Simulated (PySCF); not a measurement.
## Run report: CH10O3Si3, geometry relaxation

- system: CH10O3Si3, SMILES CO[SiH](O[SiH3])O[SiH3]
- method: PBE0-D3(BJ)/def2-SVP geometry optimisation, gas phase (PySCF 2.14.0)

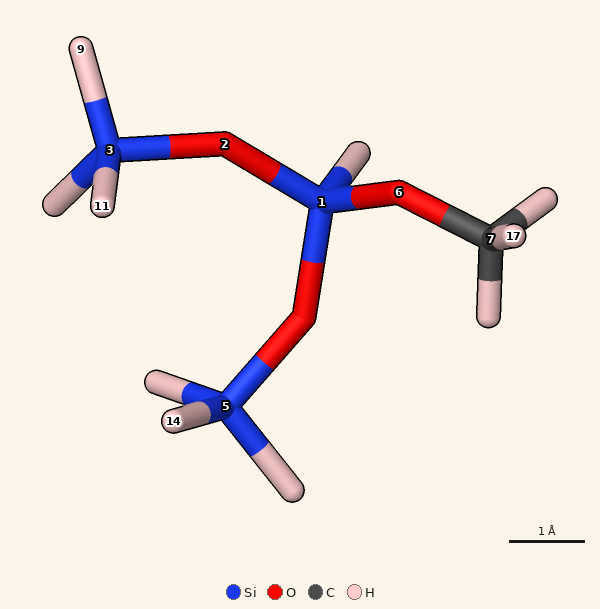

Figure 1. The starting structure (stick view, seen at a tilt; atoms are numbered from 1 in the order of the input). Bond lengths as drawn: C–H 1.08 to 1.10 Å, C–O 1.40 Å, H–Si 1.43 to 1.48 Å and O–Si 1.61 to 1.64 Å.

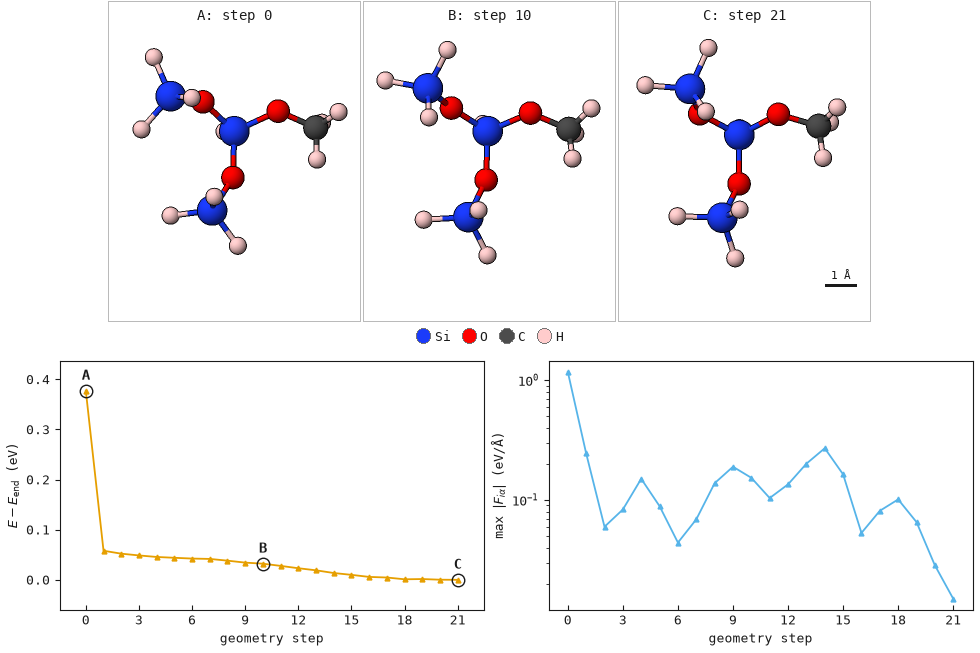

Figure 2. Frames of the relaxation (ball-and-stick view, seen at a tilt) above the curves, on which the letters mark them (steps are counted from 0).

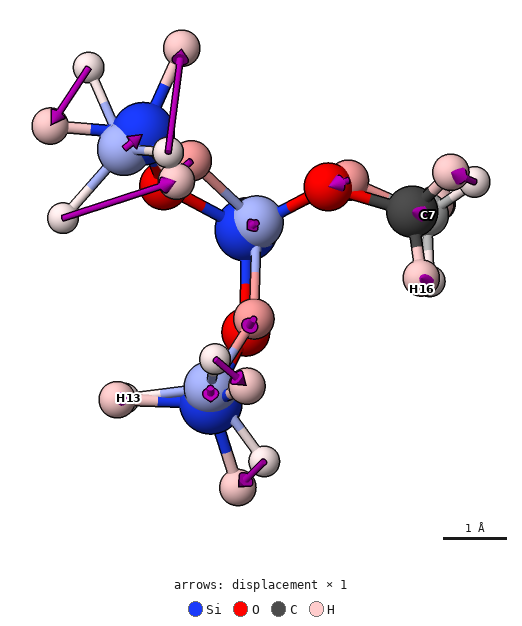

Figure 3. Start (faint) and end (solid) with the displacements as pink arrows, at true length (ball-and-stick view, seen at a tilt). The two geometries are laid on each other by the best rigid fit. The energy falls by 0.377 eV in 21 geometry steps. Largest force component: 1.2 eV/Å at the start, 0.015 eV/Å at the end. H10 moves most after the best rigid fit: 2.24 Å. Largest moves by element: H 2.24 Å, O 0.65 Å, C 0.48 Å, Si 0.39 Å. Among the contacts that change: O4–Si5 1.607 → 1.663 Å, Si3–H9 1.434 → 1.490 Å, O2–Si3 1.619 → 1.668 Å, Si5–H13 1.453 → 1.493 Å. Among the angles that change: Si1–O2–Si3 147.4° → 136.3°, O4–Si5–H12 101.2° → 108.0°, Si1–O4–Si5 147.2° → 140.6°. (Atoms are counted from 1 in the order of the input.)

These pictures come from the run below.

**Input file**
```
{"job": {"xc": "PBE0", "basis": "def2-SVP", "d3": "d3bj", "grid": 2, "kind": "geom", "shake": 0.01}, "charge": 0, "multiplicity": 1}
Si    -0.224757     0.464053    -0.826924
O     -1.560139    -0.388989    -0.513522
Si    -2.216183    -1.673815     0.222135
O      1.149314    -0.243600    -0.359004
Si     1.849326    -1.530149     0.302236
O     -0.463219     1.861642    -0.006558
C      0.474451     2.891577     0.152349
H     -0.131680     0.650709    -2.275164
H     -3.573637    -1.661893    -0.239050
H     -1.457229    -2.866582    -0.177300
H     -2.122688    -1.504578     1.690702
H      3.248227    -1.076677     0.400727
H      1.655576    -2.664187    -0.584537
H      1.259989    -1.787651     1.638521
H      0.515757     3.480635    -0.760777
H      1.458579     2.515017     0.382142
H      0.128798     3.534287     0.974115
```

The first line tells a small driver script what to run in PySCF; the rest is the geometry in Å.

Command:
```bash
OMP_NUM_THREADS=1 python <driver script> task.json out
```

**What the program printed**
```
step   0  E = -1137.31761451  max force = 0.022797
step   1  E = -1137.32934483  max force = 0.004759
step   2  E = -1137.32955920  max force = 0.001164
step   3  E = -1137.32968831  max force = 0.001620
step   4  E = -1137.32980076  max force = 0.002920
step   5  E = -1137.32986131  max force = 0.001727
step   6  E = -1137.32991832  max force = 0.000857
step   7  E = -1137.32994474  max force = 0.001340
step   8  E = -1137.33007112  max force = 0.002683
step   9  E = -1137.33021565  max force = 0.003684
step  10  E = -1137.33029374  max force = 0.002978
step  11  E = -1137.33045446  max force = 0.002019
step  12  E = -1137.33062713  max force = 0.002625
step  13  E = -1137.33077925  max force = 0.003904
step  14  E = -1137.33097776  max force = 0.005254
step  15  E = -1137.33111200  max force = 0.003181
step  16  E = -1137.33126366  max force = 0.001032
step  17  E = -1137.33130717  max force = 0.001578
step  18  E = -1137.33143786  max force = 0.001967
step  19  E = -1137.33141969  max force = 0.001272
step  20  E = -1137.33146795  max force = 0.000553
step  21  E = -1137.33147728  max force = 0.000291
optimisation converged
```

**Trajectory as extended XYZ (Å, eV, eV/Å), 13 of the 22 frames kept, from step=0 to step=21**
```
17
Properties=species:S:1:pos:R:3:forces:R:3 step=0 energy=-30947.98864
Si   -0.2248    0.4641   -0.8269   -0.5624   1.0013  -0.5253
O    -1.5601   -0.3890   -0.5135    0.2936   0.4344  -0.4334
Si   -2.2162   -1.6738    0.2221    0.2551  -0.2129   0.6721
O     1.1493   -0.2436   -0.3590   -0.4285   1.0438  -0.4051
Si    1.8493   -1.5301    0.3022    0.8426  -0.3378   0.8441
O    -0.4632    1.8616   -0.0066    0.1432   0.0819   0.1871
C     0.4744    2.8916    0.1524   -1.0741  -0.0608   0.0723
H    -0.1317    0.6507   -2.2752    0.0327   0.1580  -0.3564
H    -3.5736   -1.6619   -0.2391   -1.1723  -0.3845  -0.1858
H    -1.4572   -2.8666   -0.1773    0.0945  -0.5578  -0.0735
H    -2.1227   -1.5046    1.6907   -0.0826  -0.1117   0.2710
H     3.2482   -1.0767    0.4007    0.4811  -0.3863   0.2019
H     1.6556   -2.6642   -0.5845    0.0475  -0.7748  -0.3347
H     1.2600   -1.7876    1.6385   -0.0112  -0.2080   0.2082
H     0.5158    3.4806   -0.7608    0.2024   0.4760  -0.3814
H     1.4586    2.5150    0.3821    0.8266  -0.2633   0.2165
H     0.1288    3.5343    0.9741    0.1118   0.1024   0.0222
17
Properties=species:S:1:pos:R:3:forces:R:3 step=2 energy=-30948.31367
Si   -0.2688    0.5291   -0.8556   -0.0523   0.0371   0.0277
O    -1.5784   -0.3932   -0.5174    0.0216  -0.0598  -0.0377
Si   -2.2579   -1.7050    0.2341    0.0299   0.0567   0.0331
O     1.1207   -0.2069   -0.3664    0.0461  -0.0351   0.0025
Si    1.8838   -1.5184    0.3026   -0.0297   0.0411  -0.0071
O    -0.4608    1.9352   -0.0253    0.0086   0.0022   0.0051
C     0.4975    2.9447    0.1296    0.0020  -0.0153  -0.0011
H    -0.1848    0.7549   -2.3153   -0.0151   0.0058   0.0044
H    -3.6663   -1.8381   -0.2289   -0.0078  -0.0125  -0.0075
H    -1.4919   -2.9400   -0.1171   -0.0054  -0.0011  -0.0034
H    -2.2289   -1.5321    1.7168   -0.0084   0.0038  -0.0072
H     3.3230   -1.1798    0.4863    0.0008  -0.0066   0.0012
H     1.7553   -2.7029   -0.5968    0.0116  -0.0053  -0.0024
H     1.2766   -1.8501    1.6271   -0.0055  -0.0060  -0.0037
H     0.5887    3.5646   -0.7804    0.0011  -0.0072  -0.0049
H     1.4945    2.5357    0.3703    0.0044   0.0011   0.0044
H     0.1884    3.6021    0.9564   -0.0018   0.0013  -0.0033
17
Properties=species:S:1:pos:R:3:forces:R:3 step=4 energy=-30948.32024
Si   -0.2875    0.5378   -0.8670    0.0686  -0.0246  -0.0387
O    -1.5766   -0.4091   -0.5291   -0.0123   0.0149  -0.0628
Si   -2.2494   -1.6701    0.3037   -0.1502  -0.1319   0.0051
O     1.1126   -0.1892   -0.3877    0.0040   0.0397  -0.0423
Si    1.8734   -1.5241    0.2290    0.0267  -0.1425  -0.0050
O    -0.4735    1.9368   -0.0277   -0.0133   0.0499   0.0447
C     0.5109    2.9189    0.1404    0.0536   0.0227   0.0226
H    -0.2209    0.7778   -2.3257   -0.0123  -0.0099   0.0156
H    -3.5811   -1.9878   -0.2997    0.1018   0.0430   0.0446
H    -1.3671   -2.8744    0.1967   -0.0091   0.0325   0.0069
H    -2.4218   -1.3207    1.7440    0.0074   0.0068  -0.0048
H     3.2796   -1.1637    0.5647   -0.0075   0.0302   0.0017
H     1.8801   -2.6367   -0.7728   -0.0170   0.0631   0.0312
H     1.1731   -1.9981    1.4619    0.0074   0.0190  -0.0050
H     0.6632    3.5108   -0.7807   -0.0129  -0.0149   0.0056
H     1.4829    2.4828    0.4333   -0.0212   0.0058  -0.0081
H     0.1927    3.6087    0.9367   -0.0137  -0.0037  -0.0112
17
Properties=species:S:1:pos:R:3:forces:R:3 step=5 energy=-30948.32189
Si   -0.2852    0.5329   -0.8669    0.0375  -0.0054  -0.0150
O    -1.5774   -0.4120   -0.5308    0.0152  -0.0055  -0.0440
Si   -2.2600   -1.6694    0.3020   -0.0888  -0.0589   0.0103
O     1.1174   -0.1919   -0.3913   -0.0169   0.0260  -0.0356
Si    1.8836   -1.5235    0.2276    0.0219  -0.0772   0.0014
O    -0.4716    1.9319   -0.0255   -0.0050   0.0200   0.0334
C     0.5110    2.9159    0.1439    0.0232   0.0133   0.0090
H    -0.2221    0.7728   -2.3253   -0.0064  -0.0039   0.0061
H    -3.5877   -1.9786   -0.3061    0.0496   0.0225   0.0226
H    -1.3825   -2.8766    0.2024    0.0008   0.0158   0.0050
H    -2.4365   -1.3144    1.7403    0.0054   0.0026  -0.0012
H     3.2910   -1.1548    0.5489   -0.0043   0.0154   0.0014
H     1.8813   -2.6387   -0.7683   -0.0111   0.0316   0.0149
H     1.1950   -1.9884    1.4698    0.0013   0.0093  -0.0008
H     0.6633    3.5059   -0.7780   -0.0037  -0.0064   0.0025
H     1.4828    2.4823    0.4397   -0.0114   0.0017  -0.0034
H     0.1880    3.6063    0.9377   -0.0073  -0.0008  -0.0066
17
Properties=species:S:1:pos:R:3:forces:R:3 step=7 energy=-30948.32416
Si   -0.2806    0.5217   -0.8768   -0.0318   0.0299   0.0319
O    -1.5703   -0.4294   -0.5435    0.0326  -0.0490  -0.0083
Si   -2.2831   -1.6521    0.3199    0.0362   0.0689   0.0110
O     1.1302   -0.1971   -0.4194   -0.0138  -0.0150  -0.0142
Si    1.9073   -1.5261    0.1960   -0.0049   0.0480   0.0155
O    -0.4691    1.9131   -0.0188    0.0145  -0.0251   0.0001
C     0.5111    2.8979    0.1628   -0.0293  -0.0068  -0.0127
H    -0.2343    0.7704   -2.3335    0.0058   0.0119  -0.0039
H    -3.5648   -2.0109   -0.3436   -0.0376  -0.0137  -0.0153
H    -1.3824   -2.8443    0.3393    0.0034  -0.0113  -0.0002
H    -2.5451   -1.2181    1.7229   -0.0006  -0.0035   0.0040
H     3.3150   -1.1427    0.4992    0.0029  -0.0110  -0.0040
H     1.8924   -2.6386   -0.7975    0.0014  -0.0237  -0.0114
H     1.2367   -1.9844    1.4497    0.0010  -0.0052   0.0028
H     0.6860    3.4762   -0.7623    0.0074   0.0042  -0.0028
H     1.4740    2.4662    0.4867    0.0081  -0.0016   0.0048
H     0.1675    3.5980    0.9389    0.0047   0.0031   0.0025
17
Properties=species:S:1:pos:R:3:forces:R:3 step=9 energy=-30948.33153
Si   -0.2629    0.4740   -0.9136   -0.1450   0.0908   0.0760
O    -1.5085   -0.5331   -0.5815   -0.0007  -0.0964   0.0102
Si   -2.3927   -1.5533    0.3824    0.1387   0.1648   0.0130
O     1.1880   -0.2291   -0.5930    0.1126  -0.1322   0.0398
Si    2.0174   -1.5216    0.0437   -0.0807   0.1894  -0.0211
O    -0.4433    1.7985    0.0520    0.0108  -0.0588  -0.0361
C     0.5174    2.7948    0.2681   -0.0398  -0.0149  -0.0413
H    -0.3124    0.8163   -2.3500    0.0262   0.0336  -0.0073
H    -3.3656   -2.2768   -0.4761   -0.0496  -0.0551  -0.0286
H    -1.4769   -2.5295    1.0464   -0.0058  -0.0326  -0.0066
H    -3.1200   -0.7824    1.4317   -0.0118   0.0029  -0.0056
H     3.4666   -1.1763    0.0462    0.0089  -0.0336  -0.0146
H     1.7785   -2.7359   -0.7862    0.0145  -0.0537  -0.0125
H     1.5744   -1.7878    1.4445   -0.0134  -0.0146   0.0062
H     0.7882    3.3203   -0.6659    0.0025   0.0054  -0.0013
H     1.4419    2.3832    0.7081    0.0159   0.0014   0.0115
H     0.1006    3.5385    0.9632    0.0164   0.0036   0.0182
17
Properties=species:S:1:pos:R:3:forces:R:3 step=10 energy=-30948.33365
Si   -0.2583    0.4409   -0.9196   -0.1427   0.0835   0.1035
O    -1.4593   -0.6097   -0.5660   -0.0326  -0.0728  -0.0286
Si   -2.4658   -1.4954    0.4077    0.1137   0.1270   0.0275
O     1.2170   -0.2500   -0.7089    0.1531  -0.1170   0.0227
Si    2.0846   -1.5022   -0.0431   -0.0867   0.1489  -0.0308
O    -0.4139    1.7166    0.1149   -0.0125  -0.0530  -0.0409
C     0.5352    2.7240    0.3284   -0.0147  -0.0038  -0.0397
H    -0.3867    0.8467   -2.3340    0.0359   0.0348  -0.0070
H    -3.1393   -2.5226   -0.4317   -0.0214  -0.0444  -0.0094
H    -1.6681   -2.1635    1.4804   -0.0124  -0.0265  -0.0073
H    -3.4896   -0.6141    1.0394   -0.0065   0.0018  -0.0078
H     3.5308   -1.2326   -0.2770    0.0056  -0.0278  -0.0120
H     1.6916   -2.7901   -0.6835    0.0161  -0.0396  -0.0042
H     1.8334   -1.5891    1.4264   -0.0115  -0.0101   0.0070
H     0.8525    3.2096   -0.6127   -0.0075  -0.0003  -0.0004
H     1.4383    2.3339    0.8289    0.0086  -0.0010   0.0081
H     0.0883    3.4975    0.9704    0.0155   0.0002   0.0194
17
Properties=species:S:1:pos:R:3:forces:R:3 step=12 energy=-30948.34273
Si   -0.2501    0.4621   -0.9320    0.0603  -0.0285   0.0275
O    -1.4470   -0.6000   -0.6053   -0.0061  -0.0034  -0.1350
Si   -2.4021   -1.4955    0.4042   -0.0816  -0.0734   0.0649
O     1.2195   -0.2506   -0.7159    0.0084   0.0718  -0.0722
Si    2.0285   -1.5235   -0.0300    0.0003  -0.1045   0.0536
O    -0.4159    1.7148    0.1223   -0.0213   0.0238   0.0461
C     0.5164    2.7406    0.3198    0.0362   0.0211   0.0191
H    -0.3394    0.9112   -2.3372   -0.0152  -0.0142   0.0060
H    -3.1406   -2.5032   -0.4134    0.0266   0.0417   0.0191
H    -1.5575   -2.2108    1.4091    0.0065   0.0154  -0.0038
H    -3.3783   -0.6179    1.1126    0.0079  -0.0007   0.0019
H     3.4880   -1.3367   -0.2629   -0.0018   0.0186  -0.0012
H     1.5940   -2.8154   -0.6443   -0.0048   0.0330   0.0024
H     1.7616   -1.5796    1.4396    0.0086   0.0064  -0.0087
H     0.7525    3.2784   -0.6167   -0.0099   0.0001   0.0011
H     1.4632    2.3569    0.7395   -0.0065  -0.0005  -0.0152
H     0.0978    3.4690    1.0305   -0.0074  -0.0067  -0.0058
17
Properties=species:S:1:pos:R:3:forces:R:3 step=14 energy=-30948.35227
Si   -0.2016    0.4500   -0.9694    0.1954  -0.1003  -0.0554
O    -1.3905   -0.6440   -0.7240   -0.0139   0.0110  -0.1628
Si   -2.3350   -1.4386    0.3792   -0.1274  -0.1428   0.1012
O     1.2680   -0.2949   -0.8344   -0.1594   0.2280  -0.0950
Si    1.9824   -1.5564   -0.0349    0.0851  -0.2702   0.1094
O    -0.3708    1.5966    0.1982   -0.0108   0.0688   0.0630
C     0.4692    2.7069    0.3579    0.0403   0.0154   0.0308
H    -0.2837    1.0337   -2.3247   -0.0311  -0.0308   0.0027
H    -3.0756   -2.5257   -0.3284    0.0341   0.0683   0.0062
H    -1.4786   -2.0561    1.4380    0.0029   0.0356   0.0038
H    -3.3089   -0.4984    1.0054    0.0090  -0.0026   0.0100
H     3.4063   -1.6452   -0.4643    0.0008   0.0444   0.0095
H     1.3024   -2.8494   -0.3605   -0.0094   0.0627  -0.0024
H     1.9125   -1.3455    1.4433    0.0139   0.0170  -0.0128
H     0.4610    3.3632   -0.5316   -0.0026  -0.0020   0.0076
H     1.5144    2.4064    0.5524   -0.0131   0.0026  -0.0073
H     0.1193    3.2974    1.2178   -0.0139  -0.0053  -0.0086
17
Properties=species:S:1:pos:R:3:forces:R:3 step=16 energy=-30948.36005
Si   -0.1891    0.4114   -1.0012    0.0016   0.0249   0.0314
O    -1.3831   -0.6883   -0.7791   -0.0014  -0.0424  -0.0052
Si   -2.3531   -1.3872    0.3776    0.0423   0.0531   0.0028
O     1.2897   -0.3063   -0.8706   -0.0133  -0.0345   0.0383
Si    2.0196   -1.5527   -0.0415    0.0034   0.0493  -0.0418
O    -0.3758    1.5367    0.1919   -0.0059   0.0081  -0.0476
C     0.4473    2.6549    0.3857   -0.0155  -0.0254   0.0132
H    -0.2866    1.0034   -2.3510    0.0052   0.0061  -0.0024
H    -3.0642   -2.5313   -0.2550   -0.0109  -0.0185  -0.0068
H    -1.5158   -1.8865    1.5102   -0.0025  -0.0062   0.0029
H    -3.3460   -0.4024    0.8952   -0.0046   0.0008  -0.0013
H     3.4384   -1.6298   -0.4878   -0.0011  -0.0080   0.0029
H     1.3271   -2.8423   -0.3328   -0.0002  -0.0138   0.0039
H     1.9733   -1.2954    1.4289   -0.0061  -0.0009   0.0074
H     0.4264    3.3382   -0.4826    0.0018   0.0034  -0.0019
H     1.4970    2.3657    0.5697    0.0041   0.0006   0.0022
H     0.0854    3.2117    1.2627    0.0031   0.0033   0.0022
17
Properties=species:S:1:pos:R:3:forces:R:3 step=18 energy=-30948.36479
Si   -0.1779    0.3509   -1.0548   -0.0748   0.0484   0.0189
O    -1.3475   -0.7795   -0.8331    0.0079  -0.0165   0.0252
Si   -2.3617   -1.2851    0.3899    0.0296   0.0345  -0.0143
O     1.3179   -0.3148   -0.8889    0.0739  -0.1011   0.0666
Si    2.0785   -1.5420   -0.0543   -0.0433   0.0975  -0.0609
O    -0.4304    1.4762    0.1279    0.0013  -0.0098  -0.0486
C     0.3929    2.5728    0.4143    0.0001   0.0038   0.0058
H    -0.2718    0.9224   -2.4134    0.0114   0.0119  -0.0003
H    -2.9914   -2.5600   -0.0507   -0.0072  -0.0132   0.0038
H    -1.5807   -1.5199    1.6419   -0.0028  -0.0129  -0.0014
H    -3.4201   -0.2683    0.6537   -0.0039   0.0017  -0.0064
H     3.5145   -1.5383   -0.4476    0.0025  -0.0150  -0.0024
H     1.4576   -2.8555   -0.3937    0.0113  -0.0164   0.0051
H     1.9661   -1.3121    1.4172   -0.0065  -0.0047   0.0067
H     0.4618    3.2724   -0.4384   -0.0023  -0.0031  -0.0006
H     1.4168    2.2588    0.6832   -0.0004  -0.0022  -0.0003
H    -0.0338    3.1218    1.2669    0.0032  -0.0028   0.0031
17
Properties=species:S:1:pos:R:3:forces:R:3 step=19 energy=-30948.36429
Si   -0.1780    0.3602   -1.0763   -0.0654   0.0446  -0.0033
O    -1.3597   -0.7607   -0.8646    0.0253  -0.0240   0.0201
Si   -2.3179   -1.2767    0.3992   -0.0260   0.0198  -0.0197
O     1.3091   -0.3067   -0.8455    0.0528  -0.0625   0.0313
Si    2.0498   -1.5611   -0.0382   -0.0256   0.0635  -0.0233
O    -0.4658    1.5121    0.0707    0.0206  -0.0165  -0.0183
C     0.3701    2.5862    0.4015    0.0047   0.0103   0.0024
H    -0.2259    0.9010   -2.4498   -0.0006   0.0006   0.0035
H    -2.9997   -2.5265   -0.0380    0.0008  -0.0043   0.0047
H    -1.4762   -1.5637    1.5999    0.0063  -0.0055   0.0012
H    -3.3376   -0.2453    0.7463    0.0014  -0.0027  -0.0037
H     3.5101   -1.4882   -0.3206    0.0014  -0.0083  -0.0024
H     1.5064   -2.8698   -0.5060    0.0046  -0.0075   0.0021
H     1.8207   -1.4349    1.4327   -0.0022  -0.0046   0.0013
H     0.4848    3.2942   -0.4393   -0.0023  -0.0034   0.0015
H     1.3763    2.2460    0.7030    0.0003   0.0007  -0.0005
H    -0.0759    3.1338    1.2450    0.0039  -0.0004   0.0031
17
Properties=species:S:1:pos:R:3:forces:R:3 step=21 energy=-30948.36586
Si   -0.1743    0.3369   -1.0696    0.0103  -0.0026  -0.0075
O    -1.3384   -0.7993   -0.8448    0.0125   0.0051   0.0051
Si   -2.3589   -1.2505    0.3944   -0.0133  -0.0101   0.0062
O     1.3234   -0.3187   -0.8658   -0.0150   0.0018  -0.0036
Si    2.0862   -1.5496   -0.0475    0.0062  -0.0101   0.0040
O    -0.4536    1.4795    0.0878   -0.0018   0.0035  -0.0039
C     0.3759    2.5612    0.4107    0.0030   0.0020   0.0037
H    -0.2458    0.8863   -2.4386    0.0011   0.0001  -0.0005
H    -2.9792   -2.5503    0.0135    0.0003   0.0051  -0.0027
H    -1.5875   -1.4253    1.6619   -0.0020   0.0009  -0.0021
H    -3.4256   -0.2286    0.5983   -0.0001   0.0019   0.0001
H     3.5379   -1.4886   -0.3745   -0.0002   0.0017   0.0024
H     1.5333   -2.8729   -0.4615   -0.0004   0.0027  -0.0001
H     1.8996   -1.3845    1.4257   -0.0009   0.0001   0.0000
H     0.4818    3.2664   -0.4334   -0.0017   0.0000   0.0007
H     1.3857    2.2291    0.7090    0.0004  -0.0005  -0.0024
H    -0.0698    3.1086    1.2545    0.0015  -0.0017   0.0007
```

**Summary**

```tsv
quantity	value
outcome	converged
total energy	−1137.331477 hartree
dipole moment	1.27 D
point group	C1
hardware	1 CPU thread, shared host
wall time	7.1 min
peak memory	0.8 GiB
```

Hardware: one thread of Arm Neoverse V1. The machine was shared with other jobs.
